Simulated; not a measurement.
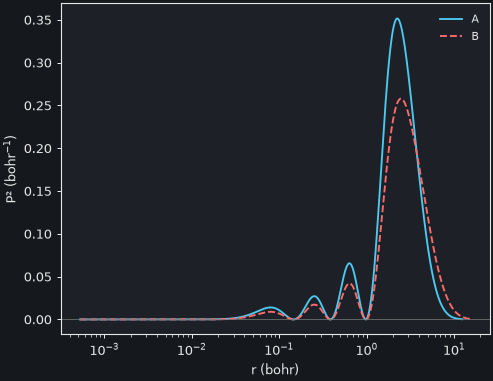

Atomic curium (Cm) was computed in two configurations: [Rn] 5f7 6d1 7s2; [Rn] 5f8 6d1 7s1. Theory: scalar-relativistic Kohn-Sham, PBE, spin-unpolarised, spherical densities, finite nucleus (computed with the in-house radial solver).

The plot shows P² of the 6d orbital in both runs (large components where relativistic).

### Which curve belongs to which run?

A is [Rn] 5f7 6d1 7s2 (⟨r⟩ = 3.20 bohr, eigenvalue −2.02 eV); B is [Rn] 5f8 6d1 7s1 (⟨r⟩ = 4.04 bohr, eigenvalue −0.947 eV). The orbital is smaller where the other electrons screen the nucleus less.

Of two timed runs behind this, the shorter took 0.21 s of wall time and the longer 0.22 s, on one thread (processor not recorded).
